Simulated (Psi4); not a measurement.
**MP2/aug-cc-pVDZ (density fitting, density fitting for correlation, sweep point 5) run of ClFO2S (SMILES O=S(=O)(F)Cl)**

Wanted: a single-point energy of ClFO2S. Input form: a Python script.

The calculation is run with Psi4 1.11.

## 1. The structure to begin with

ClFO2S: 5 atoms, total charge 0, spin state singlet. SMILES: `O=S(=O)(F)Cl`. Geometry: relaxed at GFN2-xTB.

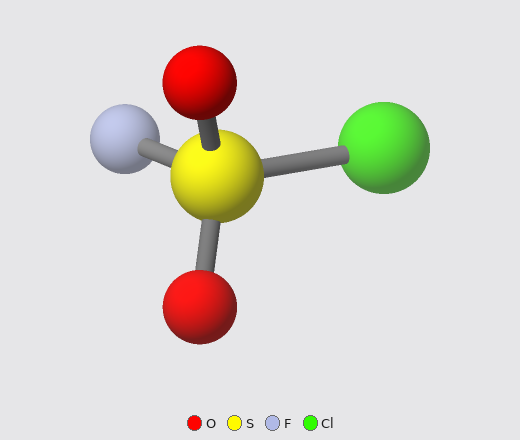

The structure, seen from a chosen angle (oxygen red, sulfur yellow, fluorine light blue, chlorine green).

## 2. The energy at MP2/aug-cc-pVDZ (density fitting, density fitting for correlation, sweep point 5)

clfo2s.py

```python
import psi4

psi4.set_memory(1600000000)
psi4.set_num_threads(1)
psi4.core.set_output_file('run.log', False)

molecule = psi4.geometry("""
0 1
O     -0.106320    -0.174430     1.511240
S      0.117000    -0.138330     0.120060
O      1.169750    -0.836360    -0.505500
F     -1.260200    -0.622100    -0.592560
Cl     0.079760     1.771230    -0.533250
symmetry c1
""")

psi4.set_options({
    'basis': 'aug-cc-pVDZ',
    'scf_type': 'df',
    'num_frozen_docc': 13,
    'guess': 'modhuckel',
})

energy_value = psi4.energy('mp2')
print(f'total energy {energy_value:.8f} hartree = {energy_value * 27.211386:.5f} eV')
```

On the command line:

```bash
$ python clfo2s.py
```

run.log:

```text
=> Loading Basis Set <=

    Name: AUG-CC-PVDZ
    Role: ORBITAL
    Keyword: BASIS

         ---------------------------------------------------------
                                   SCF
                              RHF Reference
                        1 Threads,   1525 MiB Core
         ---------------------------------------------------------

  ==> Geometry <==

    Molecular point group: c1
    Full point group: C1

    Geometry (in Angstrom), charge = 0, multiplicity = 1:

       Center              X                  Y                   Z               Mass
    ------------   -----------------  -----------------  -----------------  -----------------
         O           -0.102907208734    -0.424824210486     1.595863196610    15.994914619570
         S            0.120412791266    -0.388724210486     0.204683196610    31.972071174400
         O            1.173162791266    -1.086754210486    -0.420876803390    15.994914619570
         F           -1.256787208734    -0.872494210486    -0.507936803390    18.998403162730
         CL           0.083172791266     1.520835789514    -0.448626803390    34.968852682000

  Running in c1 symmetry.

  Rotational constants: A =      0.16349  B =      0.09490  C =      0.09230 [cm^-1]
  Rotational constants: A =   4901.35991  B =   2844.94363  C =   2767.03937 [MHz]
  Nuclear repulsion =  339.640619501457877

  Charge       = 0
  Multiplicity = 1
  Electrons    = 58
  Nalpha       = 29
  Nbeta        = 29

  ==> Algorithm <==

  SCF Algorithm Type is DF.
  DIIS enabled.
  MOM disabled.
  Fractional occupation disabled.
  Guess Type is MODHUCKEL.
  Energy threshold   = 1.00e-08
  Density threshold  = 1.00e-08
  Integral threshold = 1.00e-12

  ==> Primary Basis <==

  Basis Set: AUG-CC-PVDZ
    Blend: AUG-CC-PVDZ
    Number of shells: 49
    Number of basis functions: 123
    Number of Cartesian functions: 133
    Spherical Harmonics?: true
    Max angular momentum: 2

[... 51 lines left out ...]
   @DF-RHF iter   1: -1104.57635080718137   -1.10458e+03   1.76993e-02 DIIS/ADIIS
[... 1 line left out ...]
   @DF-RHF iter   3: -1106.07524394523011   -4.77207e-01   2.74980e-03 DIIS/ADIIS
[... 1 line left out ...]
   @DF-RHF iter   5: -1106.11901479080643   -1.18874e-03   1.29143e-04 DIIS/ADIIS
[... 1 line left out ...]
   @DF-RHF iter   7: -1106.11922357482558   -2.81214e-05   1.66262e-05 DIIS
[... 1 line left out ...]
   @DF-RHF iter   9: -1106.11922926585407   -4.62303e-07   1.11024e-06 DIIS
[... 1 line left out ...]
   @DF-RHF iter  11: -1106.11922929286357   -1.65710e-09   7.55311e-08 DIIS
[... 1 line left out ...]
   @DF-RHF iter  13: -1106.11922929300044   -1.29603e-11   5.26291e-09 DIIS
[... 24 lines left out ...]
    Final Occupation by Irrep:
[... 9 lines left out ...]
    Nuclear Repulsion Energy =            339.6406195014578770
[... 1 line left out ...]
    Two-Electron Energy =                 757.3908019073745663
[... 15 lines left out ...]
 Dipole X            :         -1.2628105            1.1177766           -0.1450339
[... 1 line left out ...]
 Dipole Z            :         -1.2283748            0.9008993           -0.3274754
[... 2 lines left out ...]
 ------------------------------------------------------------------------------------

	total time  =          2 seconds =       0.03 minutes

  //>>>>>>>>>>>>>>>>>>>>>>>>>>>>>>>>>>>//
  //               DFMP2               //
  //<<<<<<<<<<<<<<<<<<<<<<<<<<<<<<<<<<<//

   => Loading Basis Set <=

    Name: (AUG-CC-PVDZ AUX)
    Role: RIFIT
    Keyword: DF_BASIS_MP2

	 --------------------------------------------------------
	                          DF-MP2
	      2nd-Order Density-Fitted Moller-Plesset Theory
	              RMP2 Wavefunction,   1 Threads

	 --------------------------------------------------------

   => Auxiliary Basis Set <=

  Basis Set: (AUG-CC-PVDZ AUX)
    Blend: AUG-CC-PVDZ-RI
    Number of shells: 122
    Number of basis functions: 400
    Number of Cartesian functions: 478
    Spherical Harmonics?: true
    Max angular momentum: 3

	 --------------------------------------------------------
	                 NBF =   123, NAUX =   400
	 --------------------------------------------------------
	   CLASS    FOCC     OCC    AOCC    AVIR     VIR    FVIR
	   PAIRS      13      29      16      94      94       0
	 --------------------------------------------------------

	-----------------------------------------------------------
	 ==================> DF-MP2 Energies <====================
	-----------------------------------------------------------
	 Reference Energy          =   -1106.1192292930004442 [Eh]
	 Singles Energy            =      -0.0000000000000000 [Eh]
	 Same-Spin Energy          =      -0.2576764599781453 [Eh]
	 Opposite-Spin Energy      =      -0.6524167676306734 [Eh]
	 Correlation Energy        =      -0.9100932276088187 [Eh]
	 Total Energy              =   -1107.0293225206091847 [Eh]
	-----------------------------------------------------------
	 ================> DF-SCS-MP2 Energies <==================
	-----------------------------------------------------------
	 SCS Same-Spin Scale       =       0.3333333333333333 [-]
	 SCS Opposite-Spin Scale   =       1.2000000000000000 [-]
	 SCS Same-Spin Energy      =      -0.0858921533260484 [Eh]
	 SCS Opposite-Spin Energy  =      -0.7829001211568080 [Eh]
	 SCS Correlation Energy    =      -0.8687922744828565 [Eh]
	 SCS Total Energy          =   -1106.9880215674832016 [Eh]
	-----------------------------------------------------------

	total time  =          0 seconds =       0.00 minutes
```

Standard output:

```text
total energy -1107.02932252 hartree = -30123.80221 eV
```

It took 2.9 s on 1 thread of Intel Xeon 6975P-C (Granite Rapids), shared host; peak memory 0.3 GiB.

## 3. Summary of results

Level: MP2/aug-cc-pVDZ (density fitting, density fitting for correlation, sweep point 5), 13 core orbitals frozen.

| quantity | value |
| --- | --- |
| total energy | -1107.02932 Eh |
| HOMO energy (Hartree–Fock orbitals) | -14.11 eV |
| LUMO energy (Hartree–Fock orbitals) | 0.95 eV |
| HOMO–LUMO gap (Hartree–Fock orbitals) | 15.06 eV |
| correlation energy (13 core orbitals frozen) | -910.1 mEh |
